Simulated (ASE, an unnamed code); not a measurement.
**Localised basis functions on wurtzite SiC, size series (36 atoms)**

Wanted: errors and times of a linear-scaling basis for wurtzite SiC, size series (36 atoms). A setting counts as converged where the r.m.s. difference of forces stays under 1 % of the r.m.s. force.

Calculated with the unnamed code; Kohn-Sham DFT, LDA, PAW (set soft_2), plane waves.

### Step 1. Starting point

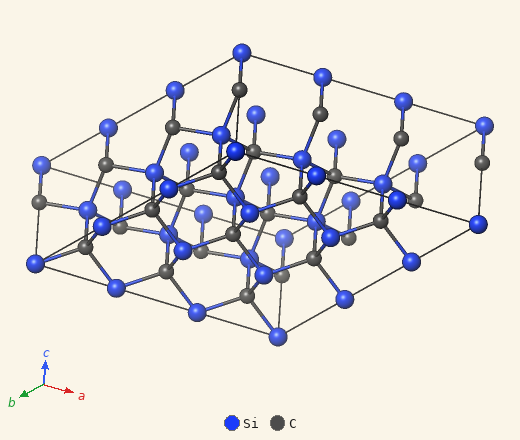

The cell as given, from a free direction (silicon blue, carbon dark grey). Bonds to atoms that aren't drawn are left out. Some periodic images of atoms are drawn too.

Limits known from the start: The cell is under 6 Å thick along one periodic direction, so every atom has periodic images of itself close by, which move with it and show among its neighbours and in g(r). The Brillouin zone is sampled at Γ only, in a cell whose shortest periodic width is 5 Å.

### Step 2. Plane-wave single point

The first run fixes the reference, at a cutoff of 420 eV.

File input.yaml:

```yaml
crystal:
  lattice:
    - [9.228, 0.0, 0.0]
    - [-4.614, 7.99168, 0.0]
    - [0.0, 0.0, 5.048]
  atoms:
    - { symbol: Si, position: [0.0, 0.0, 0.0] }
    - { symbol: C, position: [0.11111, 0.22222, 0.125] }
    - { symbol: Si, position: [0.11111, 0.22222, 0.5] }
    - { symbol: C, position: [0.0, 0.0, 0.625] }
    - { symbol: Si, position: [0.0, 0.33333, 0.0] }
    - { symbol: C, position: [0.11111, 0.55556, 0.125] }
    - { symbol: Si, position: [0.11111, 0.55556, 0.5] }
    - { symbol: C, position: [0.0, 0.33333, 0.625] }
    - { symbol: Si, position: [0.0, 0.66667, 0.0] }
    - { symbol: C, position: [0.11111, 0.88889, 0.125] }
    - { symbol: Si, position: [0.11111, 0.88889, 0.5] }
    - { symbol: C, position: [0.0, 0.66667, 0.625] }
    - { symbol: Si, position: [0.33333, 0.0, 0.0] }
    - { symbol: C, position: [0.44444, 0.22222, 0.125] }
    - { symbol: Si, position: [0.44444, 0.22222, 0.5] }
    - { symbol: C, position: [0.33333, 0.0, 0.625] }
    - { symbol: Si, position: [0.33333, 0.33333, 0.0] }
    - { symbol: C, position: [0.44444, 0.55556, 0.125] }
    - { symbol: Si, position: [0.44444, 0.55556, 0.5] }
    - { symbol: C, position: [0.33333, 0.33333, 0.625] }
    - { symbol: Si, position: [0.33333, 0.66667, 0.0] }
    - { symbol: C, position: [0.44444, 0.88889, 0.125] }
    - { symbol: Si, position: [0.44444, 0.88889, 0.5] }
    - { symbol: C, position: [0.33333, 0.66667, 0.625] }
    - { symbol: Si, position: [0.66667, 0.0, 0.0] }
    - { symbol: C, position: [0.77778, 0.22222, 0.125] }
    - { symbol: Si, position: [0.77778, 0.22222, 0.5] }
    - { symbol: C, position: [0.66667, 0.0, 0.625] }
    - { symbol: Si, position: [0.66667, 0.33333, 0.0] }
    - { symbol: C, position: [0.77778, 0.55556, 0.125] }
    - { symbol: Si, position: [0.77778, 0.55556, 0.5] }
    - { symbol: C, position: [0.66667, 0.33333, 0.625] }
    - { symbol: Si, position: [0.66667, 0.66667, 0.0] }
    - { symbol: C, position: [0.77778, 0.88889, 0.125] }
    - { symbol: Si, position: [0.77778, 0.88889, 0.5] }
    - { symbol: C, position: [0.66667, 0.66667, 0.625] }
kpoints:
  mp_grid: { grid: [1, 1, 1] }
hamiltonian:
  xc: lda
scf:
  occupations: { method: gaussian, width: 0.05 }
output:
  forces: true
  stress: true
  populations: true
  dos:
    method: { smearing: { sigma: 0.1 } }
    de: 0.1
    projected: { site_lists: { C: [C], Si: [Si] } }
  eigenvalues: true
```

Launch:

```bash
> dft run input.yaml --threads 32 --pin off --max-ram 92160MiB --backend cuda --events-out ev --progress --plain --runs-dir out --max-vram 78GiB
```

Output:

```text
Warning: the atoms were moved onto the symmetric positions of the space group found under crystal.symmetry.tolerance 1.0e-5 (fractional; no operation is sought that the atoms, as they stand in a round, miss by more than twice it, and no atom is moved by as much as it), and the run uses the moved positions. [...]
Engine: dft, aarch64-unknown-linux-gnu
Pseudopotentials: kind: paw
Pseudopotential: Si, paw, valence charge 4, recommended cutoff 420 eV (normal), Si.paw
Pseudopotential: C, paw, valence charge 4, recommended cutoff 420 eV (normal), C.paw
[... 3 lines on functional and potentials left out ...]
device memory: the entry about to start is reckoned to put 2.7 GiB on a device that reports 142.1 GiB free (of which the cap on the GPU budget leaves the run 78.0 GiB)
GPU FFT provider: cuFFT
GPU libraries: cuBLAS 13.8.1, cuFFT 12.4.0, cuSOLVER 12.3.2
GPU matrix products: emulated (plane waves: as basis.precision tells), large ones in fixed point in workspaces of 1.00 GiB
Crystal: 36 atoms, lattice volume = 372.276 Å³
Basis set: ecut = 420 eV, 7241 PW (Γ)
Bands: 108, of which v1, the nominal top of the filled ones, is band 72 counted from 1 (71 counted from 0)
Symmetry: 108 space group operations
Space group: P63mc (ITA 186), of the structure as read, at distance tolerance 7.2e-5 Å
k-points: 1
[... 7 lines on functional and potentials left out ...]
Initial density: superposition of atomic densities (neutral atoms: chi_scale 0, normalization atom), corrected by the library's trained network
Initial wavefunctions: pseudopotential atomic-orbital guess
GPU buffer pool allocated for 147456 grid points (all kernels)
GPU transforms: local potential and band sums: pruned to the plane-wave sphere, on 64×64×36
Functional: x = slater, c = lda
SCF iter   1: F=—  HF=-15338.452136 eV  |F-HF|=—  |Δ(HF+E_count)|=         —  Δρ=1.03e-2  dr2=1.64e-1  ethr=1.77e-3  ⟨swp⟩=6.0  Hψ=508  notcnv=0  defer=9
preconditioner: auto → Resta (q_TF=auto, 2.329 Å⁻¹)  ε∞=4.8  [insulator: Δε(μ)=2.050 eV  Ē_g=11.866 eV  σ=0.050 eV  W_gap=1.00  n_scr=68 (ndim 8)  ℏωp=23.1 eV  f_vac=0.000  D(μ)=0.00/eV (n_scr^D=0)  ε∞_Penn≈4.8]
SCF iter   2: F=—  HF=-15338.415837 eV  |F-HF|=—  |Δ(HF+E_count)|=   3.63e-2  Δρ=5.45e-3  dr2=4.52e-2  ethr=1.14e-4  ⟨swp⟩=1.0  Hψ=125  notcnv=0  defer=17
SCF iter   3: F=—  HF=-15338.402623 eV  |F-HF|=—  |Δ(HF+E_count)|=   1.32e-2  Δρ=4.63e-4  dr2=8.46e-4  ethr=3.14e-5  ⟨swp⟩=2.0  Hψ=152  notcnv=0  defer=17
SCF iter   4: F=—  HF=-15338.402290 eV  |F-HF|=—  |Δ(HF+E_count)|=   3.34e-4  Δρ=1.45e-4  dr2=5.99e-5  ethr=5.87e-7  ⟨swp⟩=2.0  Hψ=150  notcnv=0  defer=17
SCF iter   5: F=—  HF=-15338.402558 eV  |F-HF|=—  |Δ(HF+E_count)|=   2.68e-4  Δρ=2.20e-5  dr2=2.01e-6  ethr=4.16e-8  ⟨swp⟩=3.0  Hψ=158  notcnv=0  defer=17
SCF iter   6: F=—  HF=-15338.402557 eV  |F-HF|=—  |Δ(HF+E_count)|=   5.17e-7  Δρ=6.51e-6  dr2=1.48e-7  ethr=1.39e-9  ⟨swp⟩=2.0  Hψ=143  notcnv=0  defer=17
SCF iter   7: F=-15338.402557 eV  HF=-15338.402557 eV  |F-HF|=4.11e-10  |Δ(HF+E_count)|=   2.37e-8  Δρ=5.36e-7  dr2=8.39e-10  ethr=6.94e-11  ⟨swp⟩=12.0  Hψ=520  notcnv=0
SCF 1 converged in 7 iterations: F = -15338.402557 eV  dr2 = 8.39e-10
  greatest PAW one-centre occupation: 0.632 electrons in one spin orbital (limit 2), on the C atom at site 35 (counted from 0), in its partial waves of l = 0
SCF converged after 7 iterations
Free energy (F): -15338.402557 eV
Harris-Foulkes:  -15338.402557 eV  (|F-HF|=4.11e-10)
Internal energy: -15338.402557 eV  (E = F + TS)
E sigma→0 (E₀):  -15338.402557 eV
Fermi energy:    10.517808 eV
--- Per-component energies (eV) ---
  E_band       = 496.457747
  E_kinetic    = 2454.930138
  E_local      = -1942.441763  (includes V_loc(G=0)·N_el)
  E_nonlocal   = 969.142701
  E_hartree    = 588.008217
  E_xc         = -1887.087183
  E_vxc        = -1971.653787  (∫ρ·V_xc dr)
  E_paw        = -10403.967273  (= ΣΔE_a)
  E_vpaw       = -189.536982  (= ΣTr[D̂ρ^β])
  E_aug_tail   = 0.000271  (compensation charges beyond the density's cutoff)
  E_ewald      = -5119.636604
  E_core_change = 2.648938  (= ΣΔE_core)
  E_smearing   = -0.000000  (= −TS)
  E_closure    = 0.000000  (closes the sum)
  Σ components = -15338.402557   (vs F -15338.402557, Δ=0.00e0)
--- Forces (eV/Å), atoms counted from 1 ---
[... 36 lines of forces left out ...]
  max |Σ_I F_I| component: 3.78e-4 eV/Å
--- Stress (GPa, compression-positive) ---
        3.086626      -0.000000       0.000000
       -0.000000       3.086626      -0.000000
        0.000000      -0.000000     -16.782402
  P = ⅓ Tr σ = -3.5364 GPa (-35.364 kbar)
--- Band table (eV) ---
[... left out ...]
--- Löwdin populations: 36 sites ---
  site symbol       q [e]
[... 36 lines, one an atom, left out ...]
  spilling = 0.010078 (of n_electrons = 144.000000)
```

Elapsed: 1.7 s, on 1 × NVIDIA GB200 with 32 threads of Arm Neoverse V2, shared host; peak memory 0.95 GiB.

That memory is the host's; the program planned up to 2.7 GiB on the GPU. Forces of this run were stored rounded, and per-atom blocks of the log weren't kept.

The program notes that positions were snapped to a detected symmetry.

The run gave:

- free energy: -15338.4026 eV
- free energy per atom: -426.0667 eV/atom
- SCF cycles: 7
- pressure: -3.536 GPa
- r.m.s. force component: 0.3916 eV/Å
- longest force: 0.6783 eV/Å
- Fermi energy: 10.52 eV
- gap (highest filled to lowest empty level): 2.042 eV
- spilling of the projection: 0.01008

Length of the force by element:

```csv
element,coordination,atoms,mean length of the force (eV/Å),spread,least,most
C,all,18,0.678,0,0.678,0.678
Si,all,18,0.678,0,0.678,0.678
```

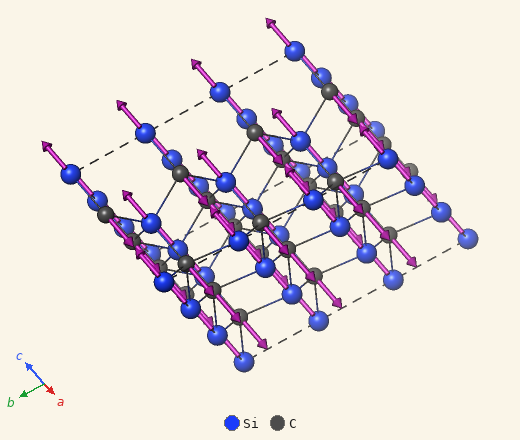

Forces as arrows; the longest in the cell is 0.678 eV/Å. Bonds to atoms that aren't drawn are left out. Some periodic images of atoms are drawn too.

Löwdin charges by element (they lack the spilled electrons, 0.040 e an atom on average):

```csv
element,coordination,atoms,mean charge (e),spread,least,most
C,all,18,-0.983,0,-0.983,-0.983
Si,all,18,1.06,0,1.06,1.06
```

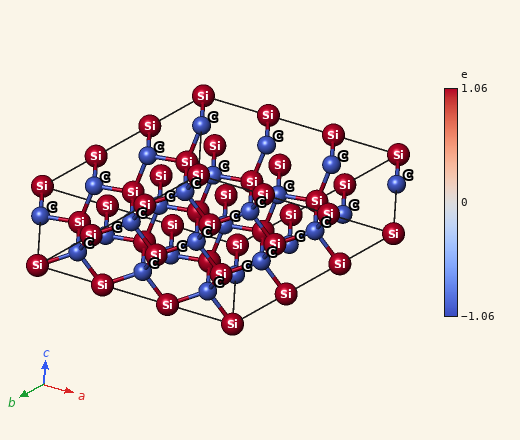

Atoms coloured by Löwdin charge. Bonds to atoms that aren't drawn are left out. Some periodic images of atoms are drawn too.

States in the cell by windows of 1 eV, zero at the Fermi level; some projections on atomic orbitals stand beside the total:

```csv
from (eV),to (eV),total,C p,Si p,Si s,C s
-18,-17,0.0,0.0,0.0,0.0,0.0
-17,-16,2.0,0.0,0.0,1.2,0.8
-16,-15,0.0,0.0,0.0,0.0,0.0
-15,-14,12.0,0.9,3.1,3.6,4.2
-14,-13,0.2,0.0,0.0,0.1,0.1
-13,-12,4.8,0.2,1.3,0.9,2.4
-12,-11,17.0,0.5,5.7,1.3,9.3
-11,-10,0.0,0.0,0.0,0.0,0.0
-10,-9,2.0,1.0,0.6,0.3,0.0
-9,-8,12.0,5.9,1.1,4.7,0.3
-8,-7,23.9,11.8,8.0,2.9,1.2
-7,-6,0.0,0.0,0.0,0.0,0.0
-6,-5,20.0,11.7,4.5,1.5,2.1
-5,-4,9.4,6.2,3.1,0.0,0.0
-4,-3,8.9,5.8,2.9,0.1,0.0
-3,-2,15.3,11.0,3.6,0.4,0.1
-2,-1,14.5,12.2,1.9,0.0,0.0
-1,0,1.9,1.8,0.1,0.0,0.0
0,1,1.2,0.2,0.7,0.0,0.0
1,2,2.9,0.6,1.6,0.0,0.0
2,3,11.9,0.6,4.5,2.6,1.9
3,4,14.0,2.6,5.3,0.7,1.8
4,5,0.0,0.0,0.0,0.0,0.0
```

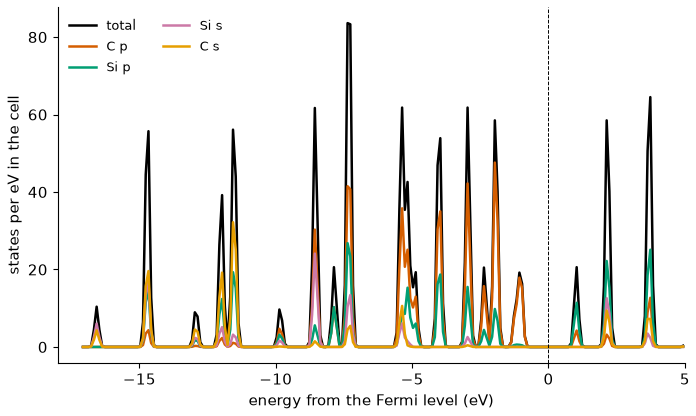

Total and projected density of states, with the broadening of the input.

Not all projections were asked for or kept, so they needn't add up to the total.

The levels nearest the highest filled one (over half full), pooled over k-points and spins:

```csv
level less the highest filled one (eV),occupation
-0.918,2
-0.918,2
-0.918,2
-0.189,2
0,2
0,2
2.04,0
2.04,0
3.18,0
3.18,0
3.18,0
3.18,0
```

Mean Löwdin charges: C -0.98, Si +1.06 e (they miss 1.0 % of the electrons, so they add up to more than the cell's charge).

### Step 3. Distances and neighbours

Bonds and neighbours are counted at the geometry of the runs.

Density 3.22 g/cm³, 10.34 Å³ an atom.

Pair distribution functions g(r), in bins of 0.2 Å:

```csv
r (Å),total,C-C,C-Si,Si-Si
1.80,4.68,0.00,9.35,0.00
2.00,0.00,0.00,0.00,0.00
2.20,0.00,0.00,0.00,0.00
2.40,0.00,0.00,0.00,0.00
2.60,0.00,0.00,0.00,0.00
2.80,0.00,0.00,0.00,0.00
3.00,5.20,10.45,0.00,10.45
3.20,0.41,0.00,0.81,0.00
3.40,0.00,0.00,0.00,0.00
3.60,2.82,0.00,5.65,0.00
3.80,0.00,0.00,0.00,0.00
4.00,0.00,0.00,0.00,0.00
4.20,0.00,0.00,0.00,0.00
4.40,2.55,2.58,2.52,2.58
4.60,0.00,0.00,0.00,0.00
4.80,1.65,0.00,3.29,0.00
5.00,0.33,0.65,0.00,0.65
5.20,0.00,0.00,0.00,0.00
5.40,2.61,5.20,0.00,5.20
5.60,1.15,0.00,2.30,0.00
5.80,0.00,0.00,0.00,0.00
6.00,1.75,2.81,0.69,2.81
6.20,1.29,1.29,1.29,1.29
6.40,1.79,0.00,3.59,0.00
6.60,0.28,0.00,0.56,0.00
6.80,1.04,2.09,0.00,2.09
7.00,0.60,0.00,1.20,0.00
7.20,0.24,0.00,0.49,0.00
```

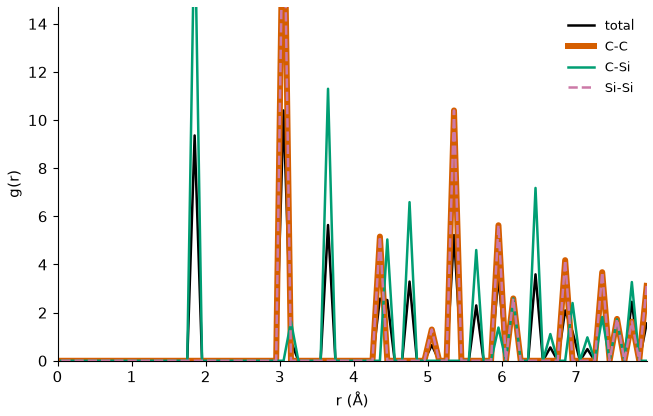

Pair distribution functions, with peaks cut at 14.

Bonds by pair of elements; cutoffs follow the first minimum of g(r), held within bounds set by covalent radii, and pairs that aren't listed don't count as bonded:

```csv
pair A-B,cutoff (Å),bonds,mean length (Å),spread (Å),shortest (Å),B about A,A about B
C-Si,2.27,72,1.89,0.004,1.89,4,4
```

How many atoms have how many bonded neighbours:

```csv
element,mean,4
C,4,18
Si,4,18
```

Bond angles, per cent of each kind in bins of 5°:

```csv
angle (°),Si-C-Si,C-Si-C
105–110,100.0,100.0
```

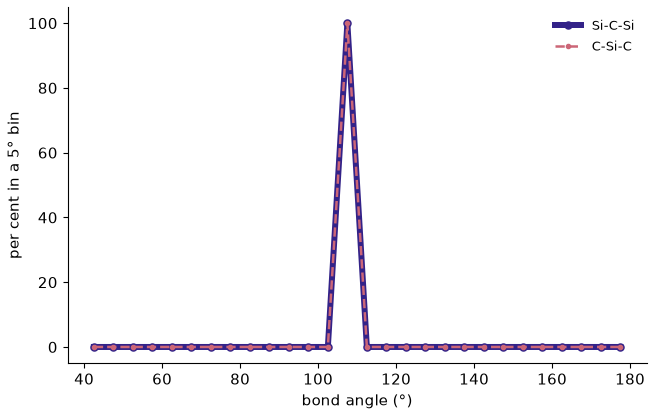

Distributions of the most common bond angles.

Bond angles (no mean is given where the spread exceeds 20°):

```csv
angle,count,mean (°),spread (°)
Si-C-Si,108,110,0.1
C-Si-C,108,110,0.1
```

Rings of the network by King's shortest-path rule, up to 12 atoms, one path for each pair of neighbours; H, halogens, alkali and alkaline-earth atoms are left out, and the last column divides by all other atoms, bonded or not:

```csv
ring size (atoms),rings,per network atom
6,71,1.97
```

By these cutoffs all C atoms have 4 and all Si atoms have 4 bonded neighbours. The Si-C-Si angle averages 110° with a spread of 0.1°. All rings counted have 6 atoms.

(Continued in part 2 of 2.)

[Logs are printed without paths, hosts, clocks, repeated set-up lines and the standing remarks that a program may print on its own settings, such as how far it seeks lower states.]

[Hosts, paths, dates, database ids (printed as entryN), source tags and the programs' standing remarks are cut or masked in the printed files.]
